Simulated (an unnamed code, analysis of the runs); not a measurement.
# Scatterers in a linear C chain, part 3 of 4

Wanted: T(E), conductance and thermopower of the chain with each of a few defects.

unnamed code; DFT PBEsol, plane waves, PAW; relaxation of a chain's period (the session's first sound run).

So far, channels at the energy nearest the Fermi level, one spin: step 3 (the perfect wire) 2.

### 5. Transmission between the leads, 16 atoms, defect one C replaced by Bi

This step: DFT PBEsol, plane waves, PAW; transmission of a junction in a chain (unnamed code).

The cell is now read as a scatterer between two semi-infinite leads, named by two sites one period apart. The scattering states in its self-consistent potential are matched to the leads' states at each energy. One point across is taken, as for a wire in vacuum.

Contents of input.yaml:

```yaml
crystal:
  lattice:
    - [7.5, 0.0, 0.0]
    - [0.0, 7.5, 0.0]
    - [0.0, 0.0, 21.7940740398]
  atoms:
    - { symbol: C, position: [0.5, 0.5, 0.0] }
    - { symbol: C, position: [0.5, 0.5, 0.058783393] }
    - { symbol: C, position: [0.5, 0.5, 0.117566787] }
    - { symbol: C, position: [0.5, 0.5, 0.17635018] }
    - { symbol: C, position: [0.5, 0.5, 0.2338394963] }
    - { symbol: C, position: [0.5, 0.5, 0.2907903304] }
    - { symbol: C, position: [0.5, 0.5, 0.3487771798] }
    - { symbol: C, position: [0.5, 0.5, 0.4057568072] }
    - { symbol: Bi, position: [0.5, 0.5, 0.5] }
    - { symbol: C, position: [0.5, 0.5, 0.5942431928] }
    - { symbol: C, position: [0.5, 0.5, 0.6512228202] }
    - { symbol: C, position: [0.5, 0.5, 0.7092096696] }
    - { symbol: C, position: [0.5, 0.5, 0.7661605037] }
    - { symbol: C, position: [0.5, 0.5, 0.82364982] }
    - { symbol: C, position: [0.5, 0.5, 0.882433213] }
    - { symbol: C, position: [0.5, 0.5, 0.941216607] }
kpoints:
  mp_grid: { grid: [1, 1, 6] }
scf:
  occupations: { method: fermi_dirac, width: 0.05 }
hamiltonian:
  xc: pbesol
output:
  transmission:
    e_range: [-2, 2]
    de: 0.035
    kmesh: [1, 1]
    reduced_basis: true
    leads: [[15, 0]]
  dos: { projected: true, e_range: [-4, 3] }
  write_potential: true
  write_density: true
  volumetric_format: npy
```

Run with:

```bash
dft run input.yaml --threads 4 --pin off --max-ram 8192MiB --backend cpu --events-out ev --progress --plain --runs-dir out
```

Numbers of over 12 decimals in the logs are rounded to 6 here.

The program printed:

```text
[...]
Crystal: 16 atoms, lattice volume = 1225.917 Å³
Basis set: ecut = 420 eV, 23985 PW (Γ)
Bands: 54, of which v1, the nominal top of the filled ones, is band 38 counted from 1 (37 counted from 0)
Symmetry: 16 space group operations
[...]
k-points: 4 of 6
[...]
SCF iter   1: F=—  HF=-15919.147520 eV  |F-HF|=—  |Δ(HF+E_count)|=         —  Δρ=5.81e-3  dr2=7.18e-1  ethr=1.77e-3  ⟨swp⟩=12.5  Hψ=1283  notcnv=0  defer=15
[...]
SCF iter  13: F=-15919.121263 eV  HF=-15919.121263 eV  |F-HF|=8.40e-10  |Δ(HF+E_count)|=   3.60e-8  Δρ=9.74e-7  dr2=2.27e-8  ethr=1.33e-10  ⟨swp⟩=26.0  Hψ=1855  notcnv=0
SCF 1 converged in 13 iterations: F = -15919.121263 eV  dr2 = 2.27e-8
[...]
transmission: 28 of 168 steps passed
transmission: 56 of 168 steps passed
[...]
transmission: 168 of 168 steps passed
WARN: The output density's exchange-correlation potential varies sharply where the density is thin. Do not read a vacuum level from v_tot or v_xc, or from such a field of the output density. On a cell that repeats whose density bears no net charge and no dipole along the vacuum's axis use v_es (v_loc + v_h of the components); under efield.dipole_correction with no amplitude use v_es + v_field, which holds any externa [...]
SCF converged after 13 iterations
Free energy (F): -15919.121263 eV
[...]
Internal energy: -15919.011215 eV  (E = F + TS)
E sigma→0 (E₀):  -15919.066239 eV
Entropy (-TS):   -0.110048 eV (-6.878 meV/atom)
Fermi energy:    -3.440469 eV
[...]
--- Band table (eV) ---
  k-point 0: bands = [... 34 lower, -5.0978, -3.4626, -3.4221, -3.4221, -3.3898, -3.3898, -1.3457, -1.3457, ... 12 higher]
  k-point 1: bands = [... 34 lower, -5.0068, -3.7473, -3.7473, -3.4627, -3.0500, -3.0500, -1.5051, -1.5051, ... 12 higher]
  k-point 2: bands = [... 34 lower, -4.8117, -4.0516, -4.0516, -3.4627, -2.7008, -2.7008, -1.8130, -1.8130, ... 12 higher]
  k-point 3: bands = [... 34 lower, -4.6776, -4.2169, -4.2169, -3.4627, -2.4819, -2.4819, -2.0257, -2.0257, ... 12 higher]
--- Transmission ---
  basis      : 497 plane waves across, 28 finite elements along
  points     : 1, standing for a mesh of 1 x 1
[...]
crystal 0  : C1, at the sites [15, 0], period 1.2811 Å, over 8.97 Å; its Hamiltonian steps by up to 7.3 meV
[...]
filled         : 25.6 meV over the level at which it is neutral
    channels       : 2.000000e0 a spin
[...]
junction   : crystal 0 to crystal 0, 0.11 to 20.62 Å
    transmission   : 1.988441e0 a spin
    error estimate : 3.140894e-4 a spin from the reduction of the transverse basis, at the most 3.148671e-4 at 0.065000 eV
    conductance    : 2.7376e14 S/m² at 300 K (2.7376e14 on every other energy)
    error estimate : 0.0 % from the energy spacing and 0.0 % from band edges of the leads and from resonances (wavevectors taken as independent; lower de), 0.0 % from the reduction of the transverse basis, 0.1 % from the steps of its leads' Hamiltonians or their offsets (lay more layers), 0.3 % from the distance to neutral
    resistance     : 2.2942e-5 Ω µm² beyond half of each lead's own
```

Run time: 16 s. Hardware: 4 threads of Arm Neoverse V2, shared host; peak memory 1.9 GiB; 56 s of CPU time.

This step gave:

```yaml
energy_at_zero_smearing: -15919.0662 eV
transmission_at_the_energy_nearest_the_fermi_level_one_spin: 1.988
step_of_the_lead_s_hamiltonian: 7.3 meV
conductance_of_the_junction: 1.987 G₀
```

Table of transmission, one spin by energy, zero at the Fermi level:

| energy (eV) | transmission, one spin |
| --- | --- |
| -2.000 | 0.403 |
| -1.790 | 0.494 |
| -1.615 | 0.592 |
| -1.405 | 0.740 |
| -1.195 | 0.924 |
| -0.985 | 1.14 |
| -0.810 | 1.34 |
| -0.600 | 1.57 |
| -0.390 | 1.78 |
| -0.215 | 1.91 |
| -0.005 | 1.99 |
| 0.100 | 2.00 |
| 0.205 | 1.99 |
| 0.415 | 1.93 |
| 0.590 | 1.83 |
| 0.800 | 1.68 |
| 1.010 | 1.51 |
| 1.185 | 1.38 |
| 1.395 | 1.22 |
| 1.605 | 1.08 |
| 1.815 | 0.958 |

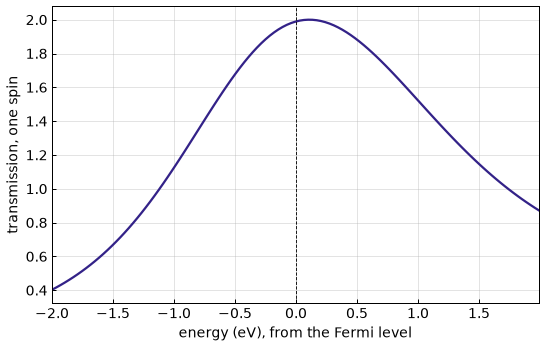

Transmission, one spin against energy.

The open channels of the lead, one spin stays at 2 for energy from -2 to 1.99 eV.

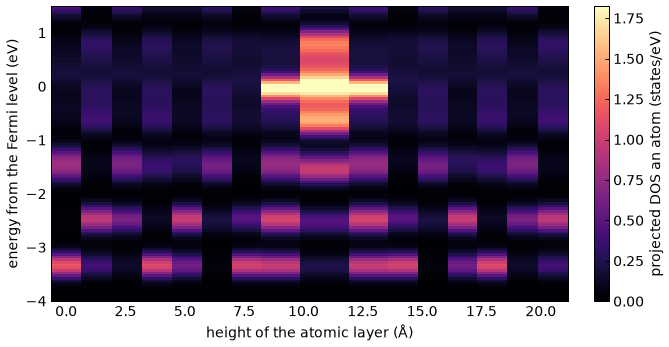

Projected DOS an atom over height of the atomic layer and energy from the Fermi level. Layers: C C C C C C C C Bi C C C C C C C (hydrogen named only where alone); broadened by a Gaussian of 0.15 eV, since few k-points sample the long cell.

By hand: the program gives 2.7376 × 10^14 S/m² over the cell's cross-section of 56.25 Å² = 5.625 × 10^-19 m², so one cell conducts 1.540 × 10^-4 S. Divided by G0 = 2e²/h = 7.748 × 10^-5 S this is 1.99 G0, a resistance of 6.49 kΩ.

The conductance is 1.99 G₀, with 2 channels a spin open in the lead. The lead's Hamiltonian steps by 7.3 meV, which the program lets pass, though it counts in the error estimate.

### 6. Conductance and thermopower from T(E), 16 atoms

This step: Landauer integrals over the computed T(E), interpolated linearly between its energies (analysis of the runs above).

Conductance and thermopower are moments of T(E) over the thermal window; sliding the window along E stands for a gate that leaves T(E) rigid.

Numbers from this step:

| Quantity | Value |
| --- | --- |
| conductance at 300 K, interpolated from T(E) | 1.987 G₀ |
| thermopower at 300 K | -0.7221 μV/K |
| Lorenz number over L0 | 0.9962 |

T(E) held rigid; rough near sharp steps of T(E). The conductance at 300 K by shift of the leads' level:

| shift of the leads' level (eV) | conductance at 300 K (G₀) |
| --- | --- |
| -1.50 | 0.670 |
| -1.25 | 0.873 |
| -1.00 | 1.13 |
| -0.75 | 1.41 |
| -0.50 | 1.68 |
| -0.25 | 1.88 |
| 0.00 | 1.99 |
| 0.25 | 1.98 |
| 0.50 | 1.88 |
| 0.75 | 1.72 |
| 1.00 | 1.52 |
| 1.25 | 1.33 |
| 1.50 | 1.15 |

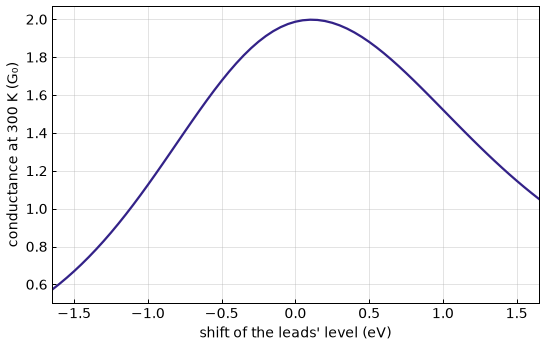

Conductance at 300 K against shift of the leads' level.

T(E) held rigid; rough near sharp steps of T(E). Thermopower at 300 K against shift of the leads' level:

| shift of the leads' level (eV) | thermopower at 300 K (μV/K) |
| --- | --- |
| -1.6 | -7.71 |
| -1.4 | -7.81 |
| -1.2 | -7.61 |
| -1.0 | -7.06 |
| -0.8 | -6.17 |
| -0.6 | -4.97 |
| -0.4 | -3.58 |
| -0.2 | -2.13 |
| 0.0 | -0.722 |
| 0.2 | 0.556 |
| 0.4 | 1.67 |
| 0.6 | 2.58 |
| 0.8 | 3.30 |
| 1.0 | 3.82 |
| 1.2 | 4.14 |
| 1.4 | 4.27 |
| 1.6 | 4.23 |

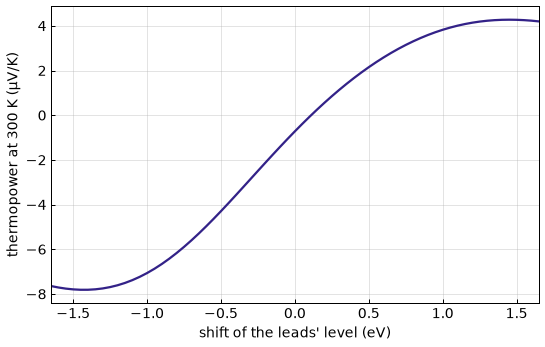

Thermopower at 300 K against shift of the leads' level.

The two levels move by half the bias each and T(E) is held rigid. The current from the zero-bias T(E) by bias:

| bias (V) | current from the zero-bias T(E) (μA) |
| --- | --- |
| 0.000 | 0 |
| 0.100 | 15.4 |
| 0.200 | 30.7 |
| 0.300 | 46.0 |
| 0.400 | 61.2 |
| 0.500 | 76.3 |
| 0.600 | 91.1 |
| 0.700 | 106 |
| 0.800 | 120 |
| 0.900 | 134 |
| 1.000 | 148 |
| 1.100 | 162 |
| 1.200 | 175 |
| 1.300 | 188 |
| 1.400 | 201 |
| 1.500 | 213 |
| 1.600 | 225 |
| 1.700 | 237 |
| 1.800 | 248 |
| 1.900 | 259 |
| 2.000 | 269 |

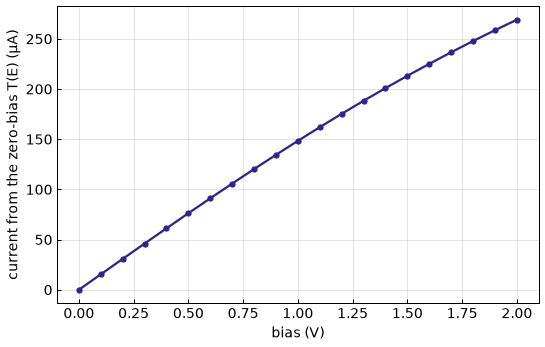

Current from the zero-bias T(E), plotted against bias.

By hand, Mott's formula: S = −(π²k²T/3e) d ln T/dE, and π²k²T/3e = 7.33 μV/K × eV at 300 K. The computed T is 1.97 at -0.075 eV and 2.00 at +0.065 eV, so d ln T/dE ≈ 0.103 per eV and S ≈ -0.756 μV/K, against -0.722 from the integrals.

The thermopower is -0.722 μV/K. The Lorenz ratio is 1.00, where the Wiedemann-Franz law gives 1. Moving the level by up to 0.1 eV either way gives -1.4 to -0.063 μV/K.

### 7. Relaxation of the scattering region, 18 atoms, defect HH set into the chain

This step: DFT PBEsol, plane waves, PAW; relaxation of a junction in a chain, ends held (unnamed code).

System of this step: linear C chain, HH set into the chain. The cell holds 18 atoms: 16 C and 2 H. Cell: a = 7.500 Å, b = 7.500 Å, c = 21.967 Å, α = 90.0°, β = 90.0°, γ = 90.0°. Regions: held atoms, 7 atoms (7 C); free atoms, 11 atoms (9 C and 2 H). Vacuum lies along a and b. The structure's axis is c.

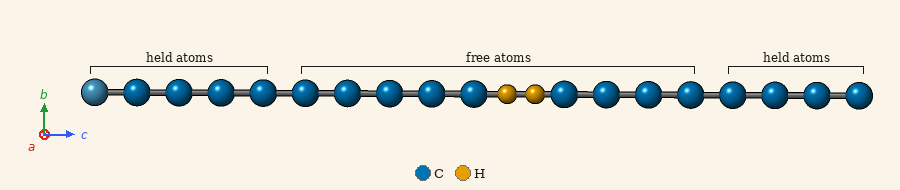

The cell of this step (carbon blue, hydrogen orange). Some periodic images of atoms are drawn too.

11 atoms at the defect are free to relax, while 7 stay where the perfect chain has them, so that the ends still repeat as a lead.

Contents of input.yaml:

```yaml
crystal:
  lattice:
    - [7.5, 0.0, 0.0]
    - [0.0, 7.5, 0.0]
    - [0.0, 0.0, 21.9674740398]
  atoms:
    - { symbol: C, position: [0.5, 0.5, 0.0] }
    - { symbol: C, position: [0.5, 0.5, 0.058319387] }
    - { symbol: C, position: [0.5, 0.5, 0.116638775] }
    - { symbol: C, position: [0.5, 0.5, 0.174958162] }
    - { symbol: C, position: [0.5, 0.5, 0.233277549] }
    - { symbol: C, position: [0.5, 0.5, 0.291596937] }
    - { symbol: C, position: [0.5, 0.5, 0.349916324] }
    - { symbol: C, position: [0.5, 0.5, 0.408235711] }
    - { symbol: C, position: [0.5, 0.5, 0.466555099] }
    - { symbol: C, position: [0.5, 0.5, 0.591764289] }
    - { symbol: C, position: [0.5, 0.5, 0.650083676] }
    - { symbol: C, position: [0.5, 0.5, 0.708403063] }
    - { symbol: C, position: [0.5, 0.5, 0.766722451] }
    - { symbol: C, position: [0.5, 0.5, 0.825041838] }
    - { symbol: C, position: [0.5, 0.5, 0.883361225] }
    - { symbol: C, position: [0.5, 0.5, 0.941680613] }
    - { symbol: H, position: [0.5, 0.5, 0.512828057] }
    - { symbol: H, position: [0.5, 0.5, 0.551521627] }
kpoints:
  mp_grid: { grid: [1, 1, 3] }
scf:
  occupations: { method: fermi_dirac, width: 0.05 }
hamiltonian:
  xc: pbesol
relax:
  constraints: [{ sites: [0, 1, 2, 3, 13, 14, 15] }]
  f_tol: 0.03
  max_steps: 40
```

The program printed:

```text
[...]
Crystal: 18 atoms, lattice volume = 1235.670 Å³
Basis set: ecut = 420 eV, 24193 PW (Γ), exchange–correlation on 108×108×300 points (8 copies of the dense FFT grid, shifted against one another)
Bands: 51, of which v1, the nominal top of the filled ones, is band 33 counted from 1 (32 counted from 0)
Symmetry: 8 space group operations
[...]
k-points: 2 of 3 (time reversal used)
[...]
SCF iter   1: F=—  HF=-3956.145287 eV  |F-HF|=—  |Δ(HF+E_count)|=         —  Δρ=4.69e-3  dr2=4.34e-1  ethr=1.77e-3  ⟨swp⟩=12.0  Hψ=662  notcnv=0  defer=9
[...]
SCF iter   9: F=-3956.109586 eV  HF=-3956.109588 eV  |F-HF|=2.04e-6  |Δ(HF+E_count)|=   3.19e-5  Δρ=2.56e-5  dr2=8.61e-6  ethr=3.41e-8  ⟨swp⟩=4.0  Hψ=307  notcnv=0
SCF 1 converged in 9 iterations: F = -3956.109586 eV  dr2 = 8.61e-6
[...]
relax step   1: F+E_penalty+E_count = -3956.10958632 eV  Δ(F+E_penalty+E_count) = +0.000e0 eV  max|allowed force component| = 1.756e1 eV/Å  Δτ_max = 0.0000 Å  (9 SCF iters, dr2 threshold 2.25e-5 eV, accepted)
[...]
SCF iter   9: F=-3958.130209 eV  HF=-3958.130213 eV  |F-HF|=4.54e-6  |Δ(HF+E_count)|=   1.00e-5  Δρ=4.21e-5  dr2=1.88e-5  ethr=1.52e-7  ⟨swp⟩=3.0  Hψ=313  notcnv=0
SCF 2 converged in 9 iterations: F = -3958.130209 eV  dr2 = 1.88e-5
[...]
relax step   2: F+E_penalty+E_count = -3958.13020851 eV  Δ(F+E_penalty+E_count) = -2.021e0 eV  max|allowed force component| = 1.782e0 eV/Å  Δτ_max = 0.1718 Å  (9 SCF iters, dr2 threshold 1.00e-4 eV, accepted)
SCF iter   1: F=—  HF=-3958.229063 eV  |F-HF|=—  |Δ(HF+E_count)|=         —  Δρ=3.01e-3  dr2=8.08e-2  ethr=1.56e-3  ⟨swp⟩=3.0  Hψ=203  notcnv=0  defer=21
[...]
SCF iter   7: F=-3958.200667 eV  HF=-3958.200680 eV  |F-HF|=1.29e-5  |Δ(HF+E_count)|=   9.24e-5  Δρ=5.37e-5  dr2=2.93e-5  ethr=1.52e-7  ⟨swp⟩=3.0  Hψ=323  notcnv=0
SCF 3 converged in 7 iterations: F = -3958.200667 eV  dr2 = 2.93e-5
[...]
relax step   3: F+E_penalty+E_count = -3958.20066712 eV  Δ(F+E_penalty+E_count) = -7.046e-2 eV  max|allowed force component| = 4.293e-1 eV/Å  Δτ_max = 0.0497 Å  (7 SCF iters, dr2 threshold 1.00e-4 eV, accepted)
[...]
relax step   4: F+E_penalty+E_count = -3958.20231270 eV  Δ(F+E_penalty+E_count) = -1.646e-3 eV  max|allowed force component| = 5.791e-2 eV/Å  Δτ_max = 0.0072 Å  (7 SCF iters, dr2 threshold 1.15e-5 eV, accepted)
SCF iter   1: F=—  HF=-3958.202760 eV  |F-HF|=—  |Δ(HF+E_count)|=         —  Δρ=4.75e-5  dr2=2.82e-5  ethr=2.57e-7  ⟨swp⟩=2.0  Hψ=155  notcnv=0  defer=21
[...]
SCF iter   6: F=-3958.202346 eV  HF=-3958.202346 eV  |F-HF|=2.82e-8  |Δ(HF+E_count)|=   1.31e-7  Δρ=2.37e-6  dr2=5.06e-8  ethr=1.52e-10  ⟨swp⟩=3.5  Hψ=324  notcnv=0
SCF 5 converged in 6 iterations: F = -3958.202346 eV  dr2 = 5.06e-8
relax step   5: F+E_penalty+E_count = -3958.20234617 eV  Δ(F+E_penalty+E_count) = -3.346e-5 eV  max|allowed force component| = 7.311e-3 eV/Å  Δτ_max = 0.0008 Å  (6 SCF iters, accepted)
SCF converged after 6 iterations
Free energy (F): -3958.202346 eV
[...]
Internal energy: -3958.202338 eV  (E = F + TS)
E sigma→0 (E₀):  -3958.202342 eV
Entropy (-TS):   -0.000008 eV (-0.000 meV/atom)
Fermi energy:    -3.743832 eV
[...]
--- Forces (eV/Å), atoms counted from 1 ---
  atom   1  C     -0.00000000     0.00000000    -2.85645843
  atom   2  C     -0.00000000     0.00000000     3.00404115
  atom   3  C     -0.00000000     0.00000000    -3.48271893
  atom   4  C      0.00000000     0.00000000    -1.01559501
  atom   5  C      0.00000000     0.00000000     0.00074875
  atom   6  C     -0.00000000     0.00000000    -0.00240786
  atom   7  C      0.00000000     0.00000000     0.00104415
  atom   8  C      0.00000000     0.00000000    -0.00097234
  atom   9  C      0.00000000     0.00000000     0.00604929
  atom  10  C     -0.00000000     0.00000000    -0.00663472
  atom  11  C     -0.00000000     0.00000000     0.00332344
  atom  12  C     -0.00000000     0.00000000    -0.00255162
  atom  13  C     -0.00000000     0.00000000     0.00207491
  atom  14  C     -0.00000000     0.00000000     4.62279279
  atom  15  C     -0.00000000     0.00000000    -3.18990931
  atom  16  C     -0.00000000     0.00000000     2.91727323
  atom  17  H      0.00000000     0.00000000    -0.00708718
  atom  18  H     -0.00000000     0.00000000     0.00731056
  max |Σ_I F_I| component: 3.23e-4 eV/Å
--- Relaxed structure (5 steps of the walk, 5 accepted, 0 SCFs on fresh bases) ---
  F+E_penalty+E_count = -3958.20234617 eV   max|allowed force component| = 7.311e-3 eV/Å
  atoms:
    - { symbol: C, position: [0.5, 0.5, 0.0] }
    - { symbol: C, position: [0.5, 0.5, 0.058319387] }
    - { symbol: C, position: [0.5, 0.5, 0.116639] }
    - { symbol: C, position: [0.5, 0.5, 0.174958162] }
    - { symbol: C, position: [0.5, 0.5, 0.230604] }
    - { symbol: C, position: [0.5, 0.5, 0.288740] }
    - { symbol: C, position: [0.5, 0.5, 0.344026] }
    - { symbol: C, position: [0.5, 0.5, 0.402846] }
    - { symbol: C, position: [0.5, 0.5, 0.457369] }
    - { symbol: C, position: [0.5, 0.5, 0.598440] }
    - { symbol: C, position: [0.5, 0.5, 0.653002] }
    - { symbol: C, position: [0.5, 0.5, 0.711747] }
    - { symbol: C, position: [0.5, 0.5, 0.767156] }
    - { symbol: C, position: [0.5, 0.5, 0.825041838] }
    - { symbol: C, position: [0.5, 0.5, 0.883361] }
    - { symbol: C, position: [0.5, 0.5, 0.941681] }
    - { symbol: H, position: [0.5, 0.5, 0.503786] }
    - { symbol: H, position: [0.5, 0.5, 0.552023] }
```

It took 11 s on 4 threads; peak memory 1.1 GiB.

The steps of the relaxation:

| step | energy less that of the first step (eV) | largest force component (eV/Å) |
| --- | --- | --- |
| 1 | 0.0000 | 17.5593 |
| 2 | -2.0206 | 1.7817 |
| 3 | -2.0911 | 0.4293 |
| 4 | -2.0927 | 0.0579 |
| 5 | -2.0928 | 0.0073 |

Forces are held to the 8 operations that the run works with; a distortion that breaks them can't arise in this run.

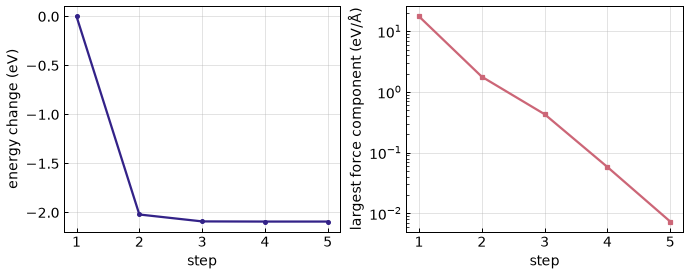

Energy and largest force along the relaxation.

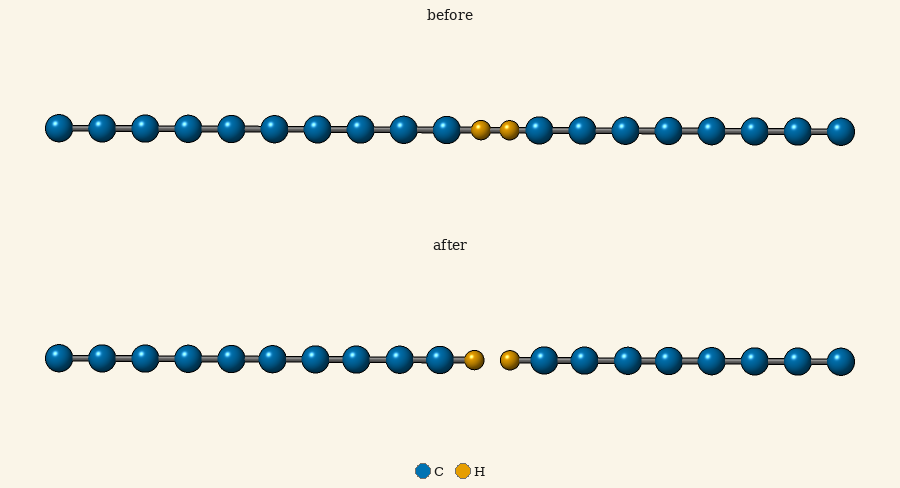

Before and after, at one scale.

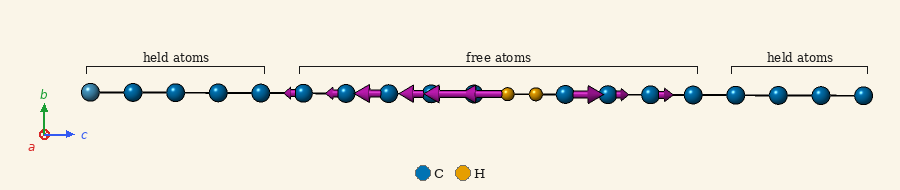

Displacements in the relaxation, exaggerated; the longest in the cell stands for 0.20 Å. Some periodic images of atoms are drawn too.

The atoms that moved most (Å):

| atom | dx | dy | dz | length |
| --- | --- | --- | --- | --- |
| C9 | 0.000 | 0.000 | -0.202 | 0.202 |
| H17 | 0.000 | 0.000 | -0.199 | 0.199 |
| C10 | 0.000 | 0.000 | 0.147 | 0.147 |
| C7 | 0.000 | 0.000 | -0.129 | 0.129 |
| C8 | 0.000 | 0.000 | -0.118 | 0.118 |
| C12 | 0.000 | 0.000 | 0.073 | 0.073 |
| C11 | 0.000 | 0.000 | 0.064 | 0.064 |
| C6 | 0.000 | 0.000 | -0.063 | 0.063 |

The largest force component on a free atom ends at 0.007 eV/Å, under the limit of 0.03. The first H ends nearest to C at 1.02 Å.

[end of part 3 of 4]

[Logs are printed without paths, hosts, clocks, repeated set-up lines and the standing remarks that a program may print on its own settings, such as how far it seeks lower states.]

[Hosts, paths, dates, database ids (printed as entryN), source tags and the programs' standing remarks are cut or masked in the printed files.]
